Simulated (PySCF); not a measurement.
## Run report: C₃H₆GeO, geometry relaxation

C₃H₆GeO, SMILES C=[CH][GeH2][CH]=O, computed with PBE0-D3(BJ)/def2-SVP geometry optimisation, gas phase (PySCF 2.14.0).

It belongs to a series of runs on one base structure; here: H on Ge replaced by CHO.

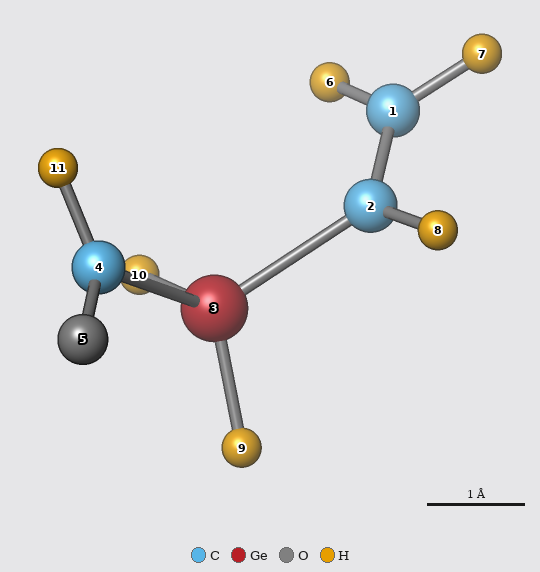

**Figure 1.** The input geometry (ball-and-stick view, seen at a tilt; atoms are numbered from 1 in the order of the input). Sticks mark near contacts.

## Summary

- outcome: converged
- total energy: −2269.209118 hartree
- dipole moment: 2.43 D
- point group: C1
- hardware: 1 CPU thread, shared host
- wall time: 70 s
- peak memory: 0.49 GiB

## Input
```
{"job": {"xc": "PBE0", "basis": "def2-SVP", "d3": "d3bj", "grid": 1, "shake": 0.01, "kind": "geom"}, "charge": 0, "multiplicity": 1}
C     -1.877950    -0.064810     0.909820
C     -1.165750     0.118530    -0.182820
Ge     0.588780    -0.668340    -0.445100
C      2.053100     0.754880    -0.350070
O      2.656490     1.120530    -1.297780
H     -1.568510    -0.648390     1.725270
H     -2.857470     0.421390     1.022470
H     -1.514350     0.751780    -0.991510
H      0.702800    -1.356800    -1.743260
H      0.849950    -1.665030     0.676160
H      2.171030     1.210420     0.661160
```

The first line tells a small driver script what to run in PySCF; the rest is the geometry in Å.

Launch command:
```bash
OMP_NUM_THREADS=1 python <driver script> task.json out
```

## Output
```
step   0  E = -2269.20351489  max force = 0.033335
step   1  E = -2269.20859177  max force = 0.008533
step   2  E = -2269.20902943  max force = 0.001959
step   3  E = -2269.20906180  max force = 0.001058
step   4  E = -2269.20908385  max force = 0.001372
step   5  E = -2269.20909467  max force = 0.000574
step   6  E = -2269.20909861  max force = 0.000475
step   7  E = -2269.20910153  max force = 0.000540
step   8  E = -2269.20908834  max force = 0.001699
step   9  E = -2269.20910828  max force = 0.000812
step  10  E = -2269.20911766  max force = 0.000190
optimisation converged
```

## Trajectory as extended XYZ (Å, eV, eV/Å), 11 frames, from step=0 to step=10
```
11
Properties=species:S:1:pos:R:3:forces:R:3 step=0 energy=-61748.17280
C    -1.8780   -0.0648    0.9098   -1.5220   1.1688  -0.4664
C    -1.1658    0.1185   -0.1828    1.2034  -0.1522  -0.6790
Ge    0.5888   -0.6683   -0.4451    0.2753   0.7269   0.8399
C     2.0531    0.7549   -0.3501   -1.7142  -0.8928   0.8777
O     2.6565    1.1205   -1.2978    1.0099   0.5352  -1.1763
H    -1.5685   -0.6484    1.7253    0.6379  -1.0918   1.3300
H    -2.8575    0.4214    1.0225    0.0392  -0.0641   0.0235
H    -1.5144    0.7518   -0.9915   -0.3434   0.2552  -0.2196
H     0.7028   -1.3568   -1.7433    0.0719  -0.5154  -1.1726
H     0.8499   -1.6650    0.6762    0.0222  -0.2098   0.3437
H     2.1710    1.2104    0.6612    0.3196   0.2400   0.2991
11
Properties=species:S:1:pos:R:3:forces:R:3 step=1 energy=-61748.31095
C    -1.8852   -0.2021    0.9190    0.1918  -0.2802   0.2920
C    -1.1461   -0.0261   -0.1802   -0.1373   0.0207   0.0008
Ge    0.6360   -0.7424   -0.4158    0.0110  -0.1672  -0.2724
C     1.8436    0.8515   -0.3997    0.4388   0.0843  -0.1563
O     2.4274    1.2441   -1.3782   -0.2337  -0.0801   0.2434
H    -1.5407   -0.8218    1.7678   -0.0810   0.1860  -0.2647
H    -2.8739    0.2495    1.0333   -0.0919   0.0614  -0.0115
H    -1.5498    0.6010   -0.9863    0.0257  -0.0302  -0.0026
H     0.8002   -1.4549   -1.7930   -0.0258   0.1432   0.3541
H     0.9676   -1.6745    0.7772   -0.0249   0.0830  -0.1160
H     1.9615    1.3942    0.5844   -0.0728  -0.0209  -0.0667
11
Properties=species:S:1:pos:R:3:forces:R:3 step=2 energy=-61748.32286
C    -1.8858   -0.2112    0.9189    0.0146  -0.0396   0.0596
C    -1.1580   -0.0234   -0.1860   -0.0069  -0.0008   0.0064
Ge    0.6320   -0.7326   -0.4183   -0.0126   0.0453  -0.0455
C     1.8675    0.8461   -0.3950    0.0084   0.0404  -0.1007
O     2.4337    1.2415   -1.3790   -0.0183  -0.0185   0.0795
H    -1.5245   -0.8236    1.7548   -0.0178   0.0320  -0.0338
H    -2.8801    0.2332    1.0433    0.0040  -0.0055  -0.0195
H    -1.5673    0.5978   -0.9929    0.0004  -0.0132   0.0034
H     0.7988   -1.4473   -1.7694    0.0091   0.0010   0.0251
H     0.9536   -1.6597    0.7691   -0.0058  -0.0185   0.0191
H     1.9708    1.3977    0.5830    0.0249  -0.0224   0.0064
11
Properties=species:S:1:pos:R:3:forces:R:3 step=3 energy=-61748.32374
C    -1.8900   -0.2160    0.9221   -0.0252   0.0137  -0.0122
C    -1.1621   -0.0265   -0.1825    0.0105  -0.0031   0.0048
Ge    0.6316   -0.7249   -0.4218   -0.0207   0.0544   0.0024
C     1.8733    0.8502   -0.4010    0.0278   0.0364   0.0211
O     2.4463    1.2525   -1.3769   -0.0257  -0.0340  -0.0195
H    -1.5304   -0.8175    1.7638    0.0226  -0.0159   0.0068
H    -2.8895    0.2199    1.0361    0.0072  -0.0030  -0.0052
H    -1.5776    0.5874   -0.9915   -0.0082  -0.0079  -0.0056
H     0.7975   -1.4421   -1.7680    0.0038  -0.0246  -0.0314
H     0.9550   -1.6531    0.7653    0.0088  -0.0022   0.0125
H     1.9864    1.3885    0.5829   -0.0010  -0.0139   0.0263
11
Properties=species:S:1:pos:R:3:forces:R:3 step=4 energy=-61748.32434
C    -1.8921   -0.2217    0.9218   -0.0235   0.0260  -0.0418
C    -1.1678   -0.0255   -0.1840    0.0097  -0.0071  -0.0072
Ge    0.6294   -0.7137   -0.4231   -0.0194   0.0307   0.0515
C     1.8775    0.8563   -0.3977   -0.0139  -0.0705   0.0296
O     2.4478    1.2483   -1.3786    0.0218   0.0465  -0.0325
H    -1.5215   -0.8170    1.7621    0.0152  -0.0295   0.0342
H    -2.8969    0.2014    1.0350    0.0045   0.0009   0.0075
H    -1.5906    0.5807   -0.9947   -0.0114  -0.0032  -0.0055
H     0.7983   -1.4349   -1.7669    0.0067  -0.0118  -0.0326
H     0.9527   -1.6421    0.7656    0.0036   0.0051   0.0002
H     2.0037    1.3866    0.5891    0.0066   0.0129  -0.0033
11
Properties=species:S:1:pos:R:3:forces:R:3 step=5 energy=-61748.32463
C    -1.8929   -0.2251    0.9206    0.0021   0.0071  -0.0172
C    -1.1717   -0.0256   -0.1866    0.0068  -0.0044  -0.0100
Ge    0.6277   -0.7085   -0.4225   -0.0028  -0.0023   0.0044
C     1.8804    0.8575   -0.3970   -0.0114  -0.0222   0.0295
O     2.4493    1.2545   -1.3769    0.0070   0.0193  -0.0242
H    -1.5146   -0.8198    1.7591   -0.0059  -0.0056   0.0188
H    -2.8989    0.1935    1.0378   -0.0013  -0.0040   0.0051
H    -1.5992    0.5758   -0.9987   -0.0030   0.0001   0.0023
H     0.7987   -1.4328   -1.7667    0.0034   0.0021  -0.0032
H     0.9516   -1.6354    0.7678   -0.0007   0.0084  -0.0035
H     2.0102    1.3843    0.5915    0.0059   0.0014  -0.0020
11
Properties=species:S:1:pos:R:3:forces:R:3 step=6 energy=-61748.32474
C    -1.8951   -0.2301    0.9204    0.0074  -0.0010   0.0055
C    -1.1730   -0.0292   -0.1860   -0.0002  -0.0021  -0.0024
Ge    0.6291   -0.7041   -0.4230    0.0064  -0.0244  -0.0088
C     1.8831    0.8605   -0.3956   -0.0165   0.0123   0.0026
O     2.4439    1.2648   -1.3777   -0.0022   0.0043   0.0012
H    -1.5191   -0.8208    1.7639    0.0013   0.0074  -0.0150
H    -2.9029    0.1853    1.0339   -0.0064  -0.0036   0.0022
H    -1.6044    0.5681   -0.9991    0.0032   0.0007   0.0025
H     0.8014   -1.4269   -1.7693   -0.0003   0.0121   0.0160
H     0.9573   -1.6308    0.7659   -0.0021   0.0012  -0.0003
H     2.0204    1.3817    0.5951    0.0095  -0.0071  -0.0036
11
Properties=species:S:1:pos:R:3:forces:R:3 step=7 energy=-61748.32482
C    -1.8962   -0.2352    0.9192    0.0145  -0.0099   0.0186
C    -1.1746   -0.0329   -0.1874   -0.0097   0.0065  -0.0014
Ge    0.6301   -0.7005   -0.4229    0.0122  -0.0227  -0.0141
C     1.8824    0.8653   -0.3932   -0.0018   0.0278  -0.0094
O     2.4351    1.2784   -1.3765   -0.0154  -0.0060   0.0120
H    -1.5157   -0.8216    1.7640   -0.0059   0.0087  -0.0190
H    -2.9068    0.1736    1.0323   -0.0005  -0.0018  -0.0015
H    -1.6092    0.5606   -1.0016    0.0056  -0.0008  -0.0016
H     0.8050   -1.4204   -1.7703   -0.0003   0.0084   0.0136
H     0.9616   -1.6272    0.7648   -0.0037  -0.0020   0.0022
H     2.0290    1.3783    0.6002    0.0051  -0.0084   0.0006
11
Properties=species:S:1:pos:R:3:forces:R:3 step=8 energy=-61748.32446
C    -1.8972   -0.2683    0.9107    0.0042  -0.0254   0.0587
C    -1.1800   -0.0567   -0.1968   -0.0312   0.0230   0.0178
Ge    0.6392   -0.6832   -0.4219    0.0371  -0.0061  -0.0300
C     1.8709    0.8977   -0.3767    0.0535   0.0874  -0.0699
O     2.3659    1.3679   -1.3662   -0.0548  -0.0552   0.0598
H    -1.5005   -0.8341    1.7626   -0.0115   0.0103  -0.0361
H    -2.9202    0.1101    1.0215    0.0125   0.0070  -0.0170
H    -1.6295    0.5169   -1.0169    0.0131  -0.0026  -0.0084
H     0.8312   -1.3821   -1.7764    0.0048  -0.0144  -0.0042
H     0.9886   -1.6118    0.7583   -0.0147  -0.0129   0.0075
H     2.0722    1.3620    0.6303   -0.0130  -0.0111   0.0219
11
Properties=species:S:1:pos:R:3:forces:R:3 step=9 energy=-61748.32501
C    -1.8970   -0.2601    0.9116    0.0154  -0.0218   0.0309
C    -1.1762   -0.0520   -0.1943   -0.0243   0.0196   0.0013
Ge    0.6395   -0.6903   -0.4220    0.0159   0.0004  -0.0098
C     1.8706    0.8917   -0.3787    0.0303   0.0418  -0.0387
O     2.3760    1.3503   -1.3678   -0.0334  -0.0238   0.0342
H    -1.5060   -0.8341    1.7599   -0.0109   0.0032  -0.0108
H    -2.9158    0.1290    1.0223    0.0107   0.0036  -0.0121
H    -1.6189    0.5292   -1.0128    0.0079   0.0005  -0.0085
H     0.8291   -1.3924   -1.7752    0.0029  -0.0097  -0.0039
H     0.9821   -1.6202    0.7595   -0.0077  -0.0080   0.0048
H     2.0572    1.3672    0.6261   -0.0069  -0.0058   0.0125
11
Properties=species:S:1:pos:R:3:forces:R:3 step=10 energy=-61748.32526
C    -1.8946   -0.2639    0.9076    0.0004  -0.0041   0.0002
C    -1.1726   -0.0546   -0.1973   -0.0018   0.0054  -0.0020
Ge    0.6440   -0.6935   -0.4218    0.0021   0.0093  -0.0001
C     1.8637    0.8976   -0.3722    0.0098   0.0006  -0.0073
O     2.3585    1.3662   -1.3613   -0.0081   0.0012   0.0070
H    -1.5070   -0.8415    1.7542   -0.0021  -0.0052   0.0043
H    -2.9121    0.1286    1.0170    0.0033   0.0021  -0.0044
H    -1.6109    0.5300   -1.0157    0.0000   0.0009  -0.0014
H     0.8398   -1.3919   -1.7761    0.0023  -0.0072  -0.0035
H     0.9814   -1.6265    0.7589   -0.0027  -0.0026   0.0015
H     2.0504    1.3679    0.6351   -0.0032  -0.0003   0.0057
```

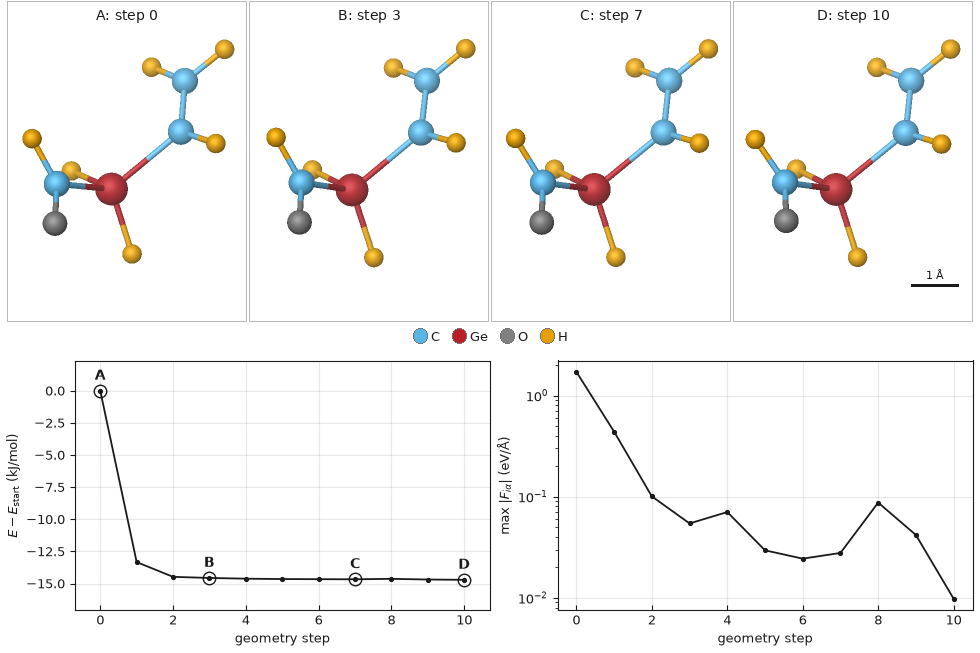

**Figure 2.** Frames of the relaxation (ball-and-stick view, seen at an oblique angle) above the curves, on which the letters mark them (steps are counted from 0).

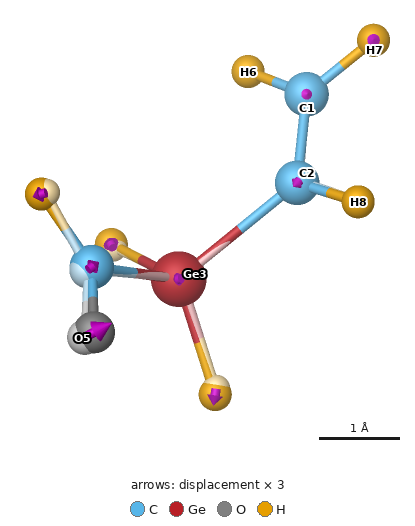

**Figure 3.** Start (faint) and end (solid) with the displacements as pink arrows, magnified 3 times (ball-and-stick view, seen at an oblique angle). The two geometries are laid on each other by the best rigid fit. The energy falls by 14.7 kJ/mol in 10 geometry steps. The largest force component goes from 1.7 to 0.0098 eV/Å. O5 moves most after the best rigid fit: 0.13 Å. By element the largest moves are O 0.13 Å, H 0.07 Å, C 0.06 Å, Ge 0.04 Å. Among the contacts that change: Ge3–H9 1.474 → 1.536 Å, C1–H6 1.049 → 1.096 Å, Ge3–C4 2.044 → 2.005 Å, C4–O5 1.181 → 1.201 Å. Among the angles that change: Ge3–C4–H11 113.7° → 117.0°, C2–Ge3–C4 111.0° → 107.8°, O5–C4–H11 123.2° → 120.3°. (Atoms are counted from 1 in the order of the input.)

Hardware used: one thread of Arm Neoverse V1. The machine was shared with other jobs.
